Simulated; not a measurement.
# Run report: WTe2, single-point calculation

The run: single-point calculation of WTe2 (slab, 3 atoms in the cell). Method and program: DFT, PBE, dispersion d3bj, plane waves, PAW, PAW set soft_1, no spin polarisation.

Some settings of this run were made unusual or wrong on purpose. Figures and captions count atoms from 1; the log counts them from 0 in places.

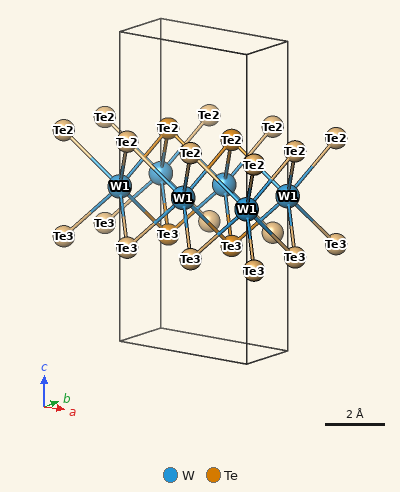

Figure 1. The structure as given in the input (ball-and-stick view of the 2 × 1 repeat of the cell, with the vacuum cut short, seen slightly off an axis; neighbours outside the cell are drawn fainter; atoms are numbered from 1 in the order of the input). An atom can appear more than once, as a periodic image.

### Input
```yaml
crystal:
  lattice:
    - [3.5870749767, 0.0, 0.0]
    - [-1.7935374884, 3.1064980551, 0.0]
    - [0.0, 0.0, 24.5340952159]
  atoms:
    - { symbol: W, position: [0.0, 0.0, 0.5302821316] }
    - { symbol: Te, position: [0.3333333333, 0.6666666667, 0.6046318434] }
    - { symbol: Te, position: [0.3333333333, 0.6666666667, 0.4559324198] }
basis:
  ecutwfc: "120 eV"
kpoints:
  mp_grid: { grid: [9, 9, 1] }
hamiltonian:
  xc: pbe
  pseudopotentials: { kind: paw, paw: { folder: soft_1 } }
  dispersion: d3bj
scf:
  occupations: { method: gaussian, width: 0.05 }
  max_iter: 80
output:
  forces: true
  eigenvalues: true
efield:
  axis: 3
  dipole_correction: true
  ramp_width: 0.04
```

Run on 1 thread of Arm Neoverse V2, 24 GiB of memory available, shared host.

Run as:
```bash
dft run input.yaml --threads 1 --pin off --max-ram 3072MiB --backend cpu --events-out ev --progress --plain --runs-dir out
```

### Log
```
Warning: basis.ecutwfc = 120 eV is below the records' recommended 420 eV, and the density's cutoff is lower with it unless basis.ecutrho_ratio is high enough to keep the records' density cutoff: compare with a run at a higher cutoff
Engine: dft, aarch64-unknown-linux-gnu
Pseudopotentials: kind: paw
Pseudopotential: W, paw, valence charge 14, recommended cutoff 420 eV (normal), [file]
Pseudopotential: Te, paw, valence charge 16, recommended cutoff 420 eV (normal), [file]
Functional definition: PBE
  parameter kappa = 0.804
  parameter beta = 0.06672455060314922
  exchange = pbe_x(kappa = kappa, mu = beta*pi^2/3)
  correlation = pbe_c(beta = beta)
Crystal: 3 atoms, lattice volume = 273.389 Å³
Basis set: ecut = 120 eV, 841 PW (Γ), exchange–correlation on 30×30×180 points (8 copies of the dense FFT grid, shifted against one another)
Bands: 28, of which v1, the nominal top of the filled ones, is band 23 counted from 1 (22 counted from 0)
Symmetry: 6 space group operations
k-points: 12 of 81 (time reversal used)
Non-local potential: W, projectors of the file, l = 0: 3, l = 1: 2, l = 2: 2, l = 3: 1
Non-local potential: Te, projectors of the file, l = 0: 2, l = 1: 2, l = 2: 2, l = 3: 1
PAW form: soft (Blöchl's): semilocal exchange-correlation on the pseudo side does not see the compensation charge
PAW one-centre angular grid: W, 590 points (default); XC on 64 Gauss nodes
PAW one-centre angular grid: Te, 590 points (default); XC on 64 Gauss nodes
Initial density: superposition of atomic densities (neutral atoms: chi_scale 0, normalization atom)
Initial wavefunctions: pseudopotential atomic-orbital guess
Functional: x = pbe(κ = 0.804, μ = 0.2195149727645171), c = pbe(β = 0.06672455060314922)
SCF iter   1: F=—  HF=-24087.029532 eV  |F-HF|=—  |Δ(HF+E_count)|=         —  Δρ=2.24e-1  dr2=9.10e1  ethr=3.10e-3  p=-0.000 e·Å  D=-1.50e-4 V/Å  ΔV_dip=0.00 eV  dr2_dipole=1.41e-6  V_vac-E_F(+/−)=3.67/3.67 eV  ⟨swp⟩=9.0  Hψ=1764  notcnv=0
efield: sawtooth ramp at fractional position 0.0103 (placed from the atoms, in the widest stretch of the axis that holds none; the zero of the levels goes with the place), width 0.0400; the density the first Hamiltonian is built on has a dipole p = -0.000 e·Å; the dipole correction subtracts the counter field D = -1.50e-4 V/Å, which shifts the + side's vacuum level by +0.00 eV against the − side's; the planar-averaged density in the ramp window peaks in size at 1.1e-4 e/Å³
preconditioner: auto → Resta (q_TF=auto, 2.027 Å⁻¹)  ε∞=2.3  [insulator: Δε(μ)=1.016 eV  Ē_g=8.365 eV  σ=0.050 eV  W_gap=1.00  n_scr=20 (ndim 8)  ℏωp=9.5 eV  f_vac=0.684  D(μ)=0.00/eV (n_scr^D=0)  ε∞_Penn≈2.3  vacuum switching on, ρ_ref=5.1e-3 e/Å³]
SCF iter   2: F=—  HF=-24021.668892 eV  |F-HF|=—  |Δ(HF+E_count)|=    6.54e1  Δρ=9.25e-2  dr2=1.29e1  ethr=3.10e-3  p=-0.000 e·Å  D=-2.12e-4 V/Å  ΔV_dip=0.01 eV  dr2_dipole=5.30e-7  V_vac-E_F(+/−)=7.06/7.07 eV  ⟨swp⟩=4.0  Hψ=1075  notcnv=0  defer=12
SCF iter   3: F=—  HF=-24012.520070 eV  |F-HF|=—  |Δ(HF+E_count)|=    9.15e0  Δρ=1.58e-2  dr2=9.56e-1  ethr=3.10e-3  p=-0.001 e·Å  D=-8.87e-4 V/Å  ΔV_dip=0.02 eV  dr2_dipole=1.95e-5  V_vac-E_F(+/−)=10.35/10.36 eV  ⟨swp⟩=4.0  Hψ=843  notcnv=0  defer=12
SCF iter   4: F=—  HF=-24012.561039 eV  |F-HF|=—  |Δ(HF+E_count)|=   4.10e-2  Δρ=1.10e-2  dr2=1.28e0  ethr=2.08e-3  p=0.001 e·Å  D=6.27e-4 V/Å  ΔV_dip=-0.02 eV  dr2_dipole=1.09e-4  V_vac-E_F(+/−)=9.10/9.15 eV  ⟨swp⟩=2.3  Hψ=568  notcnv=0  defer=12
SCF iter   5: F=—  HF=-24012.379123 eV  |F-HF|=—  |Δ(HF+E_count)|=   1.82e-1  Δρ=3.03e-3  dr2=8.59e-2  ethr=2.08e-3  p=-0.002 e·Å  D=-1.26e-3 V/Å  ΔV_dip=0.03 eV  dr2_dipole=8.14e-5  V_vac-E_F(+/−)=10.04/10.04 eV  ⟨swp⟩=2.1  Hψ=464  notcnv=0  defer=12
SCF iter   6: F=—  HF=-24012.363130 eV  |F-HF|=—  |Δ(HF+E_count)|=   1.60e-2  Δρ=4.45e-4  dr2=2.97e-3  ethr=1.87e-4  p=0.002 e·Å  D=1.49e-3 V/Å  ΔV_dip=-0.04 eV  dr2_dipole=4.29e-4  V_vac-E_F(+/−)=9.84/9.91 eV  ⟨swp⟩=2.0  Hψ=550  notcnv=0  defer=12
SCF iter   7: F=—  HF=-24012.363559 eV  |F-HF|=—  |Δ(HF+E_count)|=   4.29e-4  Δρ=4.04e-4  dr2=3.07e-3  ethr=6.47e-6  p=-0.004 e·Å  D=-2.45e-3 V/Å  ΔV_dip=0.06 eV  dr2_dipole=5.00e-4  V_vac-E_F(+/−)=9.89/9.86 eV  ⟨swp⟩=2.9  Hψ=439  notcnv=0  defer=12
SCF iter   8: F=—  HF=-24012.363649 eV  |F-HF|=—  |Δ(HF+E_count)|=   9.01e-5  Δρ=9.08e-5  dr2=1.12e-4  ethr=6.47e-6  p=-0.001 e·Å  D=-7.38e-4 V/Å  ΔV_dip=0.02 eV  dr2_dipole=1.16e-5  V_vac-E_F(+/−)=9.89/9.91 eV  ⟨swp⟩=2.0  Hψ=392  notcnv=0  defer=12
SCF iter   9: F=—  HF=-24012.363700 eV  |F-HF|=—  |Δ(HF+E_count)|=   5.13e-5  Δρ=1.27e-5  dr2=2.59e-6  ethr=2.44e-7  p=-0.001 e·Å  D=-4.98e-4 V/Å  ΔV_dip=0.01 eV  dr2_dipole=5.58e-7  V_vac-E_F(+/−)=9.88/9.91 eV  ⟨swp⟩=2.0  Hψ=421  notcnv=0  defer=12
SCF iter  10: F=—  HF=-24012.363231 eV  |F-HF|=—  |Δ(HF+E_count)|=   4.69e-4  Δρ=9.09e-6  dr2=6.25e-7  ethr=5.62e-9  p=-0.001 e·Å  D=-4.21e-4 V/Å  ΔV_dip=0.01 eV  dr2_dipole=1.10e-7  V_vac-E_F(+/−)=9.88/9.91 eV  ⟨swp⟩=3.0  Hψ=683  notcnv=0  defer=12
SCF iter  11: F=-24012.363232 eV  HF=-24012.363232 eV  |F-HF|=5.83e-9  |Δ(HF+E_count)|=   1.98e-7  Δρ=2.90e-6  dr2=3.02e-8  ethr=2.17e-10  p=-0.001 e·Å  D=-3.86e-4 V/Å  ΔV_dip=0.01 eV  dr2_dipole=1.07e-9  V_vac-E_F(+/−)=9.88/9.91 eV  ⟨swp⟩=13.0  Hψ=1846  notcnv=0
WARN: efield: at this solve's end the planar-averaged density reaches 4.05e-4 e/Å³ inside the ramp window [0.9695, 0.0910] (bound 1e-5 e/Å³); the window's nearer edge stands 8.95 Å from this solve's nearest atom along the axis. Its work functions, free energy, forces, stress, dipole, levels and responses can be off, and this figure does not tell by how much. The cell may have no vacuum along `efield.axis`. A short vacuum, a low `basis.ecutwfc` or `basis.ecutrho_ratio` and negative occupations (`scf.occupations.method`) can put density there. See the manual's quickstart, § The vacuum guard
SCF 1 converged in 11 iterations: F = -24012.363232 eV  dr2 = 3.02e-8
  greatest PAW one-centre occupation: 1.200 electrons in one spin orbital (limit 2), on the Te atom at site 1 (counted from 0), in its partial waves of l = 2
```

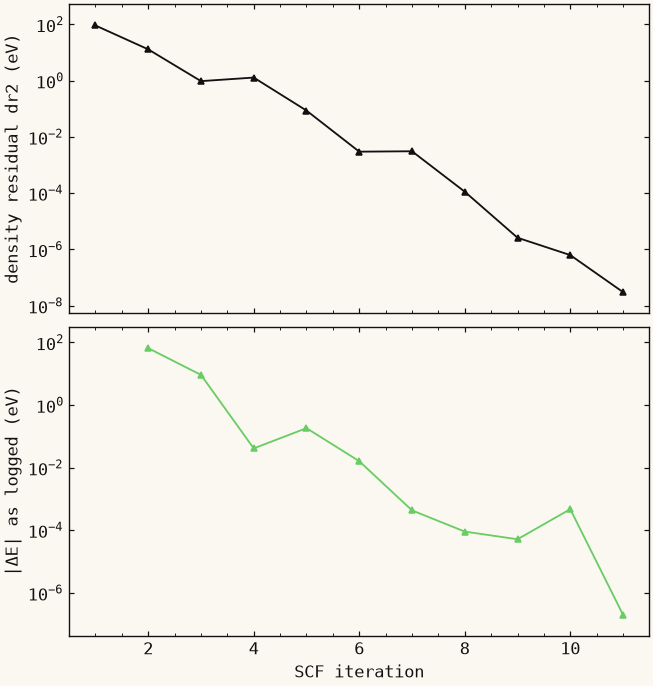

Figure 2. Convergence of the self-consistent field: density residual dr2 and size of the energy change against the SCF iteration. The residual falls almost steadily, with no more than small rises.

```
SCF converged after 11 iterations
Free energy (F): -24012.363232 eV
Harris-Foulkes:  -24012.363232 eV  (|F-HF|=5.83e-9)
Internal energy: -24012.363232 eV  (E = F + TS)
E sigma→0 (E₀):  -24012.363232 eV
Fermi energy:    -2.957656 eV
Dipole field:    D = -0.000348 V/Å  (p = -0.000526 e·Å, saw-weighted, corrected)
Work function:   Φ+ = 9.8834 eV (in doubt: plateau slope 1.2e-1 eV/Å)   Φ− = 9.9084 eV (in doubt: plateau slope 9.5e-2 eV/Å)
Levels:          The Fermi level and band energies are counted from a zero that moves with the ramp; work functions are not
Vacuum region:   at the solve's end the planar-averaged density reaches 4.05e-4 e/Å³ inside the ramp window [0.9695, 0.0910] (bound 1e-5 e/Å³)
--- Per-component energies (eV) ---
  E_band       = -1438.974331
  E_kinetic    = 1058.395459
  E_local      = -45230.777322  (includes V_loc(G=0)·N_el)
  E_nonlocal   = 65.574028
  E_hartree    = 22013.656928
  E_xc         = -582.264005
  E_vxc        = -524.440890  (∫ρ·V_xc dr)
  E_paw        = -17754.456681  (= ΣΔE_a)
  E_vpaw       = -835.065746  (= ΣTr[D̂ρ^β])
  E_aug_tail   = 0.037958  (compensation charges beyond the density's cutoff)
  E_efield     = 0.000000  (sawtooth field / dipole correction)
  E_vefield    = 0.000000  (∫n·V_field dr)
  E_ewald      = 16418.586429
  E_disp       = -1.116025  (pairwise vdW)
  E_smearing   = -0.000000  (= −TS)
  E_closure    = -0.000000  (closes the sum)
  Σ components = -24012.363232   (vs F -24012.363232, Δ=0.00e0)
--- Forces (eV/Å), atoms counted from 1 ---
  atom   1  W     -0.00000000     0.00000000     0.00002862
  atom   2  Te     0.00000000    -0.00000000     2.10562448
  atom   3  Te    -0.00000000     0.00000000    -2.10582106
  max |Σ_I F_I| component: 1.68e-4 eV/Å
--- Band table (eV; the first three rows and the last of 12) ---
  k-point 0: bands = ["-87.6416", "-45.7321", "-45.7321", "-45.3333", "-44.4915", "-44.4915", "-44.1049", "-43.4981", "-43.4946", "-43.4946", "-42.8487", "-42.8487", "-41.3184", "-41.3184", "-18.4344", "-17.5867", "-8.8455", "-5.1338", "-5.1338", "-4.8346", "-4.0809", "-4.0809", "-3.6504", "-0.6589", "-0.6589", "-0.5813", "-0.5813", "0.3640"]
  k-point 1: bands = ["-87.6049", "-45.7583", "-45.4750", "-45.2200", "-43.9148", "-43.7452", "-43.3820", "-43.1625", "-42.8542", "-42.7731", "-41.3626", "-40.4297", "-40.2791", "-39.9262", "-18.3026", "-17.4981", "-8.5976", "-5.6600", "-5.1145", "-4.8452", "-4.2307", "-4.0392", "-3.5806", "-0.9378", "-0.7279", "-0.7136", "-0.1830", "1.1593"]
  k-point 2: bands = ["-87.5962", "-45.3723", "-45.3628", "-44.8029", "-43.8057", "-43.7960", "-43.0893", "-42.2131", "-41.7744", "-41.5026", "-40.2721", "-40.2296", "-40.0649", "-39.3618", "-17.9439", "-17.3289", "-8.0924", "-6.6518", "-5.8737", "-4.7867", "-4.5208", "-4.4556", "-3.8629", "-1.0645", "-0.8908", "-0.5651", "0.2573", "2.0184"]
  k-point 11: bands = ["-87.6695", "-45.7961", "-45.7534", "-45.3648", "-43.8709", "-43.7380", "-43.2814", "-43.0204", "-42.9819", "-42.8474", "-42.2505", "-42.2194", "-42.2127", "-42.1816", "-16.9762", "-16.9084", "-8.0431", "-7.6767", "-6.7106", "-6.4861", "-5.9219", "-5.2945", "-3.4336", "-2.4817", "-0.6785", "0.0468", "0.7193", "1.8363"]
```

### What the run reported

| quantity | value |
| --- | --- |
| outcome | converged |
| electrons treated | 46 |
| free energy | −24012.3632 eV |
| Fermi energy | −2.958 eV |
| gap on the k-point mesh | 0.95 eV |
| largest force (length of the vector) | 2.106 eV/Å |
| wall time | 2.3 s |
| peak memory | 0.27 GiB |

### What went wrong

This input holds a deliberate fault: a cutoff far too low (`basis.ecutwfc`). The plane-wave basis is far from complete, so energies, forces and above all the stress are wrong. The run converged all the same; its numbers are those of the faulty input and shouldn't be used. Warnings of the run: the cutoff is below the recommended one; the density in the vacuum is higher than it should be, so vacuum levels may be off.
